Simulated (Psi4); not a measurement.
Run report: CH$_{2}$NSn, single-point calculation

CH$_{2}$NSn, multiplicity 2, SMILES N#[C][SnH2], computed with r2SCAN/def2-TZVP, UKS, core potentials def2 (Psi4 1.11).

The geometry comes from this level: PBE0-D4/def2-TZVP.

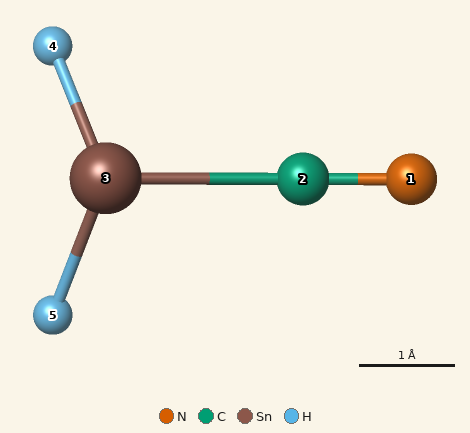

Fig. 1: The structure as given in the input (ball-and-stick view, seen on its broad side; atoms are numbered from 1 in the order of the input). Sticks mark near contacts.

### Summary

| quantity | value |
| --- | --- |
| outcome | converged |
| total energy | −308.356555 hartree |
| basis functions | 124 |
| ⟨S²⟩ | 0.753 |
| dipole moment | 4.25 D |
| hardware | 1 thread of AMD EPYC (Zen 3), 16 GiB of memory available, shared host |
| wall time | 29 s |
| peak memory | 1.1 GiB |

### Input file (calc.dat)
```
memory 1600 mb

molecule {
  0 2
  N      0.833800    -1.535700     1.665600
  C      0.506000    -0.851500     0.796000
  Sn     0.009600     0.331100    -0.886300
  H     -1.648500     0.038200    -1.184000
  H      0.349000     1.944400    -0.432600
  units angstrom
  symmetry c1
}

set basis def2-TZVP
set reference uks
set scf_type df
set guess sapgau

energy_value, wavefunction = energy("r2scan", return_wfn=True)
```

Launch command:
```bash
psi4 calc.dat calc.out -n 1
```

### Output
```
Psi4 1.11 release

   => Loading Basis Set <=

    Name: DEF2-TZVP
    Role: ORBITAL
    Keyword: BASIS

    !!!  WARNING: ECP capability is in beta. Please check occupations closely.  !!!

         ---------------------------------------------------------
                                   SCF
                              UKS Reference
                        1 Threads,   1525 MiB Core
         ---------------------------------------------------------

  ==> Geometry <==

    Molecular point group: c1
    Full point group: C1

    Geometry (in Angstrom), charge = 0, multiplicity = 2:

       Center              X                  Y                   Z               Mass
    ------------   -----------------  -----------------  -----------------  -----------------
         N            0.714890822491    -1.603136112050     2.172783488986    14.003074004430
         C            0.387090822491    -0.918936112050     1.303183488986    12.000000000000
         SN          -0.109309177509     0.263663887950    -0.379116511014   119.902201630000
         H           -1.767409177509    -0.029236112050    -0.676816511014     1.007825032230
         H            0.230090822491     1.876963887950     0.074583488986     1.007825032230

  Running in c1 symmetry.

  Rotational constants: A =      3.10841  B =      0.09820  C =      0.09661 [cm^-1]
  Rotational constants: A =  93187.79463  B =   2944.07152  C =   2896.33817 [MHz]
  Nuclear repulsion =   94.907877767547262

  Charge       = 0
  Multiplicity = 2
  Electrons    = 37
  Nalpha       = 19
  Nbeta        = 18

  ==> Algorithm <==

  SCF Algorithm Type is DF.
  DIIS enabled.
  MOM disabled.
  Fractional occupation disabled.
  Guess Type is SAPGAU.
  Energy threshold   = 1.00e-06
  Density threshold  = 1.00e-06
  Integral threshold = 1.00e-12

  ==> Primary Basis <==

  Basis Set: DEF2-TZVP
    Blend: DEF2-TZVP
    Number of shells: 46
    Number of basis functions: 124
    Number of Cartesian functions: 143
    Spherical Harmonics?: true
    Max angular momentum: 3

  Core potential: DEF2-TZVP
    Number of shells: 4
    Number of ECP primitives: 18
    Number of ECP core electrons: 28
    Max angular momentum: 3

  ==> DFT Potential <==

   => LibXC <=

    Version 7.1.2

   => Composite Functional: R2SCAN <=

    r2SCAN Meta-GGA XC Functional  (0.1021/acs.jpclett.0c02405)

    Deriv               =              1
    GGA                 =           TRUE
    Meta                =           TRUE

    Exchange Hybrid     =          FALSE
    MP2 Hybrid          =          FALSE

   => Exchange Functionals <=

    1.0000   XC_MGGA_X_R2SCAN

   => Correlation Functionals <=

    1.0000   XC_MGGA_C_R2SCAN

   => LibXC Density Thresholds  <==

    XC_MGGA_C_R2SCAN:  1.00E-15
    XC_MGGA_X_R2SCAN:  1.00E-11

   => Molecular Quadrature <=

    Radial Scheme          =       TREUTLER
    Pruning Scheme         =           NONE
    Nuclear Scheme         =       TREUTLER

    Blocking Scheme        =         OCTREE
    BS radius alpha        =              1
    Pruning alpha          =              1
    Radial Points          =             75
    Spherical Points       =            302
    Total Points           =         109383
    Total Blocks           =            870
    Max Points             =            256
    Max Functions          =            122
    Weights Tolerance      =       1.00E-15

   => Loading Basis Set <=

    Name: (DEF2-TZVP AUX)
    Role: JKFIT
    Keyword: DF_BASIS_SCF

   => Loading Basis Set <=

    Name: SAP_HELFEM_LARGE
    Role: ORBITAL
    Keyword: SAPGAU_BASIS

  ==> Integral Setup <==

  DFHelper Memory: AOs need 0.050 GiB; user supplied 0.353 GiB.
  SCF_SUBTYPE=INCORE selected. In-core MEM_DF algorithm will be used.
  Using in-core AOs.

  ==> MemDFJK: Density-Fitted J/K Matrices <==

    J tasked:                   Yes
    K tasked:                    No
    wK tasked:                   No
    Memory [MiB]:               361
    Algorithm:                 Core
    Schwarz Cutoff:           1E-12
    Mask sparsity (%):       2.4714
    Fitting Condition:        1E-10

   => Auxiliary Basis Set <=

  Basis Set: (DEF2-TZVP AUX)
    Blend: DEF2-UNIVERSAL-JKFIT
    Number of shells: 108
    Number of basis functions: 406
    Number of Cartesian functions: 531
    Spherical Harmonics?: true
    Max angular momentum: 5

  Cached 100.0% of DFT collocation blocks in 0.765 [GiB].

  Minimum eigenvalue in the overlap matrix is 5.0964775788E-04.
  Reciprocal condition number of the overlap matrix is 9.2607902420E-05.
    Using symmetric orthogonalization.

  ==> Pre-Iterations <==

   -------------------------------------------------------
    Irrep   Nso     Nmo     Nalpha   Nbeta   Ndocc  Nsocc
   -------------------------------------------------------
     A        124     124      19      18      18       1
   -------------------------------------------------------
    Total     124     124      19      18      18       1
   -------------------------------------------------------

  ==> Iterations <==

                           Total Energy        Delta E     RMS |[F,P]|

   @DF-UKS iter   1:   -92.56564897773880   -9.25656e+01   5.17640e-02 ADIIS/DIIS
   @DF-UKS iter   2:  -218.14318097061113   -1.25578e+02   6.69356e-02 ADIIS/DIIS
   @DF-UKS iter   3:  -296.16317112157083   -7.80200e+01   3.77146e-02 ADIIS/DIIS
   @DF-UKS iter   4:  -288.14372668837746    8.01944e+00   3.46207e-02 ADIIS/DIIS
   @DF-UKS iter   5:  -304.80339961913569   -1.66597e+01   2.41454e-02 ADIIS/DIIS
   @DF-UKS iter   6:  -305.10327864919651   -2.99879e-01   1.56775e-02 ADIIS/DIIS
   @DF-UKS iter   7:  -307.77247167768439   -2.66919e+00   8.06428e-03 ADIIS/DIIS
   @DF-UKS iter   8:  -308.31700609399786   -5.44534e-01   2.27326e-03 ADIIS/DIIS
   @DF-UKS iter   9:  -308.35072579736908   -3.37197e-02   9.02766e-04 ADIIS/DIIS
   @DF-UKS iter  10:  -308.35517612778699   -4.45033e-03   3.82303e-04 ADIIS/DIIS
   @DF-UKS iter  11:  -308.35589447369910   -7.18346e-04   2.79192e-04 ADIIS/DIIS
   @DF-UKS iter  12:  -308.35644048636294   -5.46013e-04   1.09434e-04 ADIIS/DIIS
   @DF-UKS iter  13:  -308.35655394432433   -1.13458e-04   1.42471e-05 DIIS
   @DF-UKS iter  14:  -308.35655516213774   -1.21781e-06   4.53463e-06 DIIS
   @DF-UKS iter  15:  -308.35655535764585   -1.95508e-07   1.06550e-06 DIIS
   @DF-UKS iter  16:  -308.35655536670419   -9.05834e-09   2.26973e-07 DIIS
  Energy and wave function converged.

  ==> Post-Iterations <==

   Electrons on quadrature grid:
      Nalpha   =   19.0000004533 ; deviation = 4.533e-07
      Nbeta    =   18.0000006757 ; deviation = 6.757e-07
      Ntotal   =   37.0000011290 ; deviation = 1.129e-06

   @Spin Contamination Metric:   3.435493487E-03
   @S^2 Expected:                7.500000000E-01
   @S^2 Observed:                7.534354935E-01
   @S   Expected:                5.000000000E-01
   @S   Observed:                5.000000000E-01

    Orbital Energies [Eh]
    ---------------------

    Alpha Occupied:

       1A    -14.163553     2A    -10.061147     3A     -5.076139
       4A     -3.417428     5A     -3.414681     6A     -3.411959
       7A     -1.007064     8A     -1.004659     9A     -1.004407
      10A     -1.000506    11A     -0.999981    12A     -0.868271
      13A     -0.544019    14A     -0.408486    15A     -0.351053
      16A     -0.330376    17A     -0.318840    18A     -0.315381
      19A     -0.234032

    Alpha Virtual:

      20A     -0.042031    21A     -0.039985    22A     -0.026762
      23A      0.014722    24A      0.037642    25A      0.089851
      26A      0.094408    27A      0.102489    28A      0.110375
      29A      0.177230    30A      0.188445    31A      0.207640
      32A      0.282255    33A      0.285829    34A      0.309190
      35A      0.329279    36A      0.330024    37A      0.356402
      38A      0.386484    39A      0.406993    40A      0.435131
      41A      0.517641    42A      0.518608    43A      0.585646
      44A      0.598967    45A      0.634861    46A      0.654008
      47A      0.671118    48A      0.689615    49A      0.707940
      50A      0.736778    51A      0.743191    52A      0.768705
      53A      0.807792    54A      0.851420    55A      0.932967
      56A      1.034038    57A      1.056550    58A      1.061066
      59A      1.072623    60A      1.128886    61A      1.172147
      62A      1.223164    63A      1.226707    64A      1.250171
      65A      1.258361    66A      1.339841    67A      1.487885
      68A      1.495925    69A      1.528776    70A      1.607447
      71A      1.664845    72A      1.698699    73A      1.722061
      74A      1.735579    75A      1.740167    76A      1.966953
      77A      1.992116    78A      2.169428    79A      2.186885
      80A      2.269559    81A      2.295390    82A      2.303998
      83A      2.342348    84A      2.367200    85A      2.383415
      86A      2.413947    87A      2.519595    88A      2.545068
      89A      2.555323    90A      2.713758    91A      2.736122
      92A      2.746085    93A      2.756594    94A      2.867931
      95A      2.887825    96A      3.039238    97A      3.053546
      98A      3.061635    99A      3.067385   100A      3.343981
     101A      3.430139   102A      3.476328   103A      3.481488
     104A      3.603672   105A      4.062103   106A      4.062389
     107A      4.254555   108A      4.541255   109A      4.542699
     110A      4.703331   111A      4.704304   112A      5.015812
     113A      5.018998   114A      5.538805   115A      5.603040
     116A      5.610210   117A      5.906054   118A     22.433051
     119A     32.023563   120A     36.440653   121A     36.862934
     122A     36.940865   123A     37.271164   124A    113.613853

    Beta Occupied:

       1A    -14.161818     2A    -10.061188     3A     -5.074651
       4A     -3.414733     5A     -3.413784     6A     -3.411426
       7A     -1.003525     8A     -1.000769     9A     -0.999215
      10A     -0.997017    11A     -0.996944    12A     -0.865181
      13A     -0.528579    14A     -0.400052    15A     -0.341736
      16A     -0.323762    17A     -0.315338    18A     -0.311058

    Beta Virtual:

      19A     -0.166210    20A     -0.031020    21A     -0.027225
      22A     -0.009875    23A      0.024499    24A      0.064780
      25A      0.097640    26A      0.109219    27A      0.114972
      28A      0.131141    29A      0.195656    30A      0.197079
      31A      0.232266    32A      0.290463    33A      0.297379
      34A      0.321121    35A      0.335300    36A      0.345663
      37A      0.366621    38A      0.400534    39A      0.423328
      40A      0.439579    41A      0.522836    42A      0.523735
      43A      0.594664    44A      0.604761    45A      0.663785
      46A      0.665440    47A      0.680380    48A      0.699811
      49A      0.719726    50A      0.744742    51A      0.752276
      52A      0.780196    53A      0.818637    54A      0.866913
      55A      0.953754    56A      1.046452    57A      1.071507
      58A      1.074398    59A      1.086715    60A      1.146805
      61A      1.180206    62A      1.229098    63A      1.234123
      64A      1.259398    65A      1.263322    66A      1.345482
      67A      1.491002    68A      1.499363    69A      1.536973
      70A      1.622031    71A      1.678959    72A      1.710169
      73A      1.736252    74A      1.743089    75A      1.748011
      76A      1.970669    77A      2.001233    78A      2.185762
      79A      2.201600    80A      2.270203    81A      2.296660
      82A      2.304694    83A      2.346047    84A      2.368582
      85A      2.386654    86A      2.418629    87A      2.525272
      88A      2.549137    89A      2.559588    90A      2.727192
      91A      2.737855    92A      2.751615    93A      2.776058
      94A      2.871435    95A      2.893478    96A      3.043688
      97A      3.055758    98A      3.062329    99A      3.070430
     100A      3.351217   101A      3.436140   102A      3.481635
     103A      3.485940   104A      3.611046   105A      4.070079
     106A      4.070371   107A      4.259398   108A      4.549584
     109A      4.551004   110A      4.709539   111A      4.710511
     112A      5.019932   113A      5.023374   114A      5.542346
     115A      5.609623   116A      5.612120   117A      5.909009
     118A     22.433097   119A     32.024052   120A     36.439467
     121A     36.861238   122A     36.939924   123A     37.270081
     124A    113.614441

    Final Occupation by Irrep:
              A
    DOCC [    18 ]
    SOCC [     1 ]
    NA   [    19 ]
    NB   [    18 ]

  @DF-UKS Final Energy:  -308.35655536670419

   => Energetics <=

    Nuclear Repulsion Energy =             94.9078777675472622
    One-Electron Energy =                -691.1587275368977998
    Two-Electron Energy =                 318.9676746362291624
    DFT Exchange-Correlation Energy =     -31.0733802335827569
    Empirical Dispersion Energy =           0.0000000000000000
    VV10 Nonlocal Energy =                  0.0000000000000000
    Total Energy =                       -308.3565553667041854

  UHF NO Occupations:
  HONO-2 :   17  A 1.9996471
  HONO-1 :   18  A 1.9991850
  HONO-0 :   19  A 1.0000000
  LUNO+0 :   20  A 0.0008150
  LUNO+1 :   21  A 0.0003529
  LUNO+2 :   22  A 0.0002311
  LUNO+3 :   23  A 0.0002040

Computation Completed

Properties will be evaluated at   0.000000,   0.000000,   0.000000 [a0]

Properties computed using the SCF density matrix

 Multipole Moments:

 ------------------------------------------------------------------------------------
     Multipole            Electronic (a.u.)      Nuclear  (a.u.)        Total (a.u.)
 ------------------------------------------------------------------------------------

 L = 1.  Multiply by 2.5417464519 to convert [e a0] to [Debye]
 Dipole X            :         -6.7715075            6.3960812           -0.3754262
 Dipole Y            :         18.0932002          -17.1723876            0.9208127
 Dipole Z            :        -27.9602625           26.6182836           -1.3419789
 Magnitude           :                                                    1.6702539

 ------------------------------------------------------------------------------------

	total time  =         28 seconds =       0.47 minutes

    Psi4 run time: 0:00:27.74
```
